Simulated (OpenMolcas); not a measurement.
# SiNH4O (SMILES N[SiH]O): levels of theory compared

Aim: a comparison of 6 runs (UHF/3-21G, UB3LYP/6-31G*, UM06-2X/6-31+G*, UTPSSh/6-31+G*, UB3LYP/6-311G**) of SiNH4O. 

The calculation is run with OpenMolcas 26.06.

1 further run of the same task is left out (set aside as unsound or not needed).

## Step 1: Starting point

SiNH4O has 7 atoms, charge 0, and is taken as a doublet. SMILES: `N[SiH]O`. The coordinates come from a PBE0-D4/def2-TZVP relaxation. This is one conformer, not always the lowest.

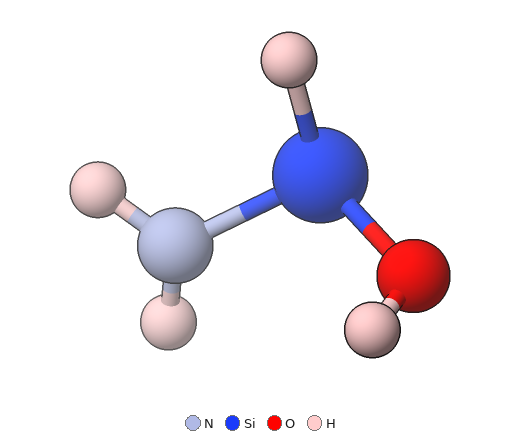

Viewed from a chosen angle; nitrogen light blue, silicon blue, oxygen red, hydrogen pink.

## Step 2: Energy and gradient at UHF/3-21G (run 1)

File run.input:

```
&GATEWAY
  BasLib = $CurrDir
  Coord
  7
  angstrom
  N       -0.694900       0.548300      -0.575200
  Si       0.293100       0.159000       0.781300
  O        1.622900      -0.672400       0.270300
  H       -0.355900       1.168100      -1.294800
  H       -1.685800       0.673200      -0.432900
  H       -0.599100      -0.661900       1.664700
  H        1.480900      -1.282400      -0.459000
  Basis = 3-21G
  Group = NoSym

&SEWARD

&SCF
  UHF
  Spin = 2
  Thresholds = 1e-10 1e-07 1e-07 1e-05
  PrOrbitals = 1 1

&ALASKA
```

The basis set 3-21G is read from a file made from the Basis Set Exchange's data (not shown).

Launch:

```console
$ export MOLCAS_MEM=1860
$ pymolcas run.input > run.log
```

Log:

```text
--- Start Module: gateway ---
[...]
--- Stop Module: gateway /rc=_RC_ALL_IS_WELL_ ---
[...]
      Basis functions           39
[...]
--- Start Module: scf ---
[...]
       Convergence after  15 Iterations
[...]
::    Total SCF energy                               -418.3339542933
[...]
      Total spin, S                                     0.5016905564
[...]
      Total electronic charge=   33.000000
      Total            charge=   -0.000000
[...]
      Dipole Moment (debye):
      Origin of the operator (angstrom)=    0.3751    0.0204    0.2839
                   X= -1.7794E+00               Y=  9.9952E-01               Z= -1.4344E+00           Total=  2.4946E+00
      Quadrupole Moment (debye*angstrom):
[...]
 *              Molecular gradients               *
 **************************************************
  Irreducible representation: a
 ------------------------------------------------------------------------------------------
                              X                       Y                       Z
 ------------------------------------------------------------------------------------------
  N1                1.24357729041256E-02   -1.96905672175457E-02    1.05577553991321E-02
  SI2               1.04819987681934E-02   -7.15443819786010E-03   -2.74761178661880E-02
  O3               -1.31030318245209E-02    1.01169451894458E-02    8.23780684588059E-03
  H4                1.94526759520286E-03    5.53585019705327E-03    2.19092941218690E-04
  H5               -2.93939105435159E-03    5.62296501431969E-03    3.77811867998717E-03
  H6               -5.54176794949068E-04   -1.80476842443089E-03   -3.13711028903985E-04
  H7               -8.26643959372431E-03    7.37401343902100E-03    4.99705502885650E-03
 ------------------------------------------------------------------------------------------
[...]
```

Run time: 2.3 s. Hardware: 1 thread of Arm Neoverse V1, shared host; peak memory 0.37 GiB.

## Step 3: Energy and gradient at UB3LYP/6-31G(d) (spherical functions) (run 2)

File mol.inp:

```
&GATEWAY
BASLIB=$CurrDir
COORD
7
bohr
N     -1.31317068     1.03613683    -1.08697047
Si     0.55387873     0.30046645     1.47644302
O      3.06683653    -1.27065185     0.51079297
H     -0.67255353     2.20738909    -2.44681739
H     -3.18570030     1.27216363    -0.81806244
H     -1.13213492    -1.25080972     3.14582708
H      2.79849542    -2.42338478    -0.86738429
BASIS=6-31Gs
GROUP=NoSym
&SEWARD
GRIDINPUT
Grid=UltraFine
End of Grid
&SCF
UHF
SPIN=2
KSDFT=B3LYP
THRESHOLDS=1e-10 1e-07 1e-07 1e-05
PRORBITALS=0
&ALASKA
```

The basis set 6-31G* is read from a file made from the Basis Set Exchange's data (not shown).

Launch:

```console
$ export MOLCAS_MEM=1860
$ pymolcas mol.inp > mol.log
```

Log:

```text
--- Start Module: gateway ---
[...]
--- Stop Module: gateway /rc=_RC_ALL_IS_WELL_ ---
[...]
      Basis functions           54
[...]
--- Start Module: scf ---
[...]
       Convergence after  14 Iterations
[...]
::    Total KS-DFT energy                            -421.8722936534
[...]
      Total spin, S                                     0.5007944841
[...]
      Total electronic charge=   33.000000
      Total            charge=   -0.000000
[...]
      Dipole Moment (debye):
      Origin of the operator (angstrom)=    0.3751    0.0204    0.2839
                   X= -1.7125E+00               Y=  4.2137E-01               Z= -1.8732E+00           Total=  2.5728E+00
      Quadrupole Moment (debye*angstrom):
[...]
 *              Molecular gradients               *
 **************************************************
  Irreducible representation: a
 ------------------------------------------------------------------------------------------
                              X                       Y                       Z
 ------------------------------------------------------------------------------------------
  N1                3.58961483151887E-03    1.96114948333270E-03    5.06797656447500E-03
  SI2               1.74110634136859E-03   -5.34788631981442E-03   -1.18608983331043E-02
  O3               -1.25157343792139E-02    9.03203346926063E-04   -2.78197958348991E-03
  H4               -1.36971642922856E-03   -3.22862867823970E-03    3.39923379470353E-03
  H5                4.97319899654025E-03   -7.67094456245676E-04   -2.75662620009609E-04
  H6                2.05477324153902E-03    7.12658445115366E-04   -4.60262449705429E-04
  H7                1.52675739744196E-03    5.76659817891123E-03    6.91159262718877E-03
 ------------------------------------------------------------------------------------------
[...]
```

Wall time 24 s (1 thread of Arm Neoverse V1, shared host); peak memory 0.39 GiB.

Runs 3 to 5 aren't shown in full; the table further down has their settings and results.

## Step 4: Energy and forces at UB3LYP/6-311G(d,p) (run 6)

File input.xyz:

```xyz
7

N     -0.694900     0.548300    -0.575200
Si     0.293100     0.159000     0.781300
O      1.622900    -0.672400     0.270300
H     -0.355900     1.168100    -1.294800
H     -1.685800     0.673200    -0.432900
H     -0.599100    -0.661900     1.664700
H      1.480900    -1.282400    -0.459000
```

File job.inp:

```
* H4NOSi Kohn-Sham DFT
&GATEWAY
BasLib=$CurrDir
Coord=input.xyz
Basis=6-311Gss
Group=NoSym
&SEWARD
GridInput
Grid=UltraFine
End of Grid
&SCF
UHF
Spin=2
KSDFT=B3LYP
Thresholds=1e-10 1e-07 1e-07 1e-05
PrOrbitals=0
&ALASKA
```

The basis set 6-311G** is read from a file made from the Basis Set Exchange's data (not shown).

Launch:

```console
$ export MOLCAS_MEM=1860
$ pymolcas job.inp > job.log
```

Log:

```text
--- Start Module: gateway ---
[...]
--- Stop Module: gateway /rc=_RC_ALL_IS_WELL_ ---
[...]
      Basis functions           86
[...]
--- Start Module: scf ---
[...]
       Convergence after  14 Iterations
[...]
::    Total KS-DFT energy                            -421.9580708217
[...]
      Total spin, S                                     0.5008788527
[...]
      Total electronic charge=   33.000000
      Total            charge=   -0.000000
[...]
      Dipole Moment (debye):
      Origin of the operator (angstrom)=    0.3751    0.0204    0.2839
                   X= -1.6527E+00               Y=  5.1644E-01               Z= -1.7738E+00           Total=  2.4788E+00
      Quadrupole Moment (debye*angstrom):
[...]
 *              Molecular gradients               *
 **************************************************
  Irreducible representation: a
 ------------------------------------------------------------------------------------------
                              X                       Y                       Z
 ------------------------------------------------------------------------------------------
  N1                2.65388052785198E-03   -3.02150569723492E-04    3.55822264163042E-03
  SI2               2.78367912743960E-03   -4.03700282381170E-03   -1.02816110789963E-02
  O3               -7.78282973733901E-03    4.04771471131404E-03    2.71475133158122E-03
  H4               -1.25701668804989E-04   -1.28177895347159E-03    1.96012166123705E-03
  H5                2.34635254566662E-03   -2.27567705336940E-04    5.19230914826529E-04
  H6                1.10626799405944E-03    5.80983889886255E-06   -1.79037170721763E-04
  H7               -9.81648788913769E-04    1.79497550216690E-03    1.70832170043678E-03
 ------------------------------------------------------------------------------------------
[...]
```

Run time: 38 s. Hardware: 1 thread of Arm Neoverse V1, shared host; peak memory 0.47 GiB.

## Step 5: All runs side by side

```tsv
run	level	integration grid	Cartesian functions	energy (Eh)	dipole moment (D)	HOMO energy (eV)	LUMO energy (eV)	wall time
1	UHF/3-21G	–	no	-418.333954	2.49	-8.09	2.03	2.3 s
2	UB3LYP/6-31G* (spherical functions)	UltraFine	no	-421.872294	2.57	-4.90	-1.83	24 s
3	UB3LYP/6-31G* (Cartesian functions)	UltraFine	yes	-421.876753	2.58	-4.90	-1.84	26 s
4	UM06-2X/6-31+G* (spherical functions)	UltraFine	no	-421.786955	2.38	-6.43	-1.56	51 s
5	UTPSSh/6-31+G* (spherical functions)	UltraFine	no	-421.883745	2.52	-4.96	-2.27	50 s
6	UB3LYP/6-311G**	UltraFine	no	-421.958071	2.48	-5.06	-2.02	38 s
```

## Step 6: What came out

```
                                 quantity          value
                      run 6: total energy  -421.95807 Eh
                     run 6: dipole moment         2.48 D
run 6: HOMO energy (highest over α and β)       -5.06 eV
 run 6: LUMO energy (lowest over α and β)       -2.02 eV
                              run 6: ⟨S²⟩          0.752
          run 6: largest force on an atom     0.586 eV/Å
```

What this shows: The dipole moment (its size) runs from 2.38 D (UM06-2X/6-31+G*) to 2.58 D (UB3LYP/6-31G*). The two ends differ in method and basis. Totals of different functionals can't be ranked against each other. All runs together took 3.2 min, the longest 51 s.
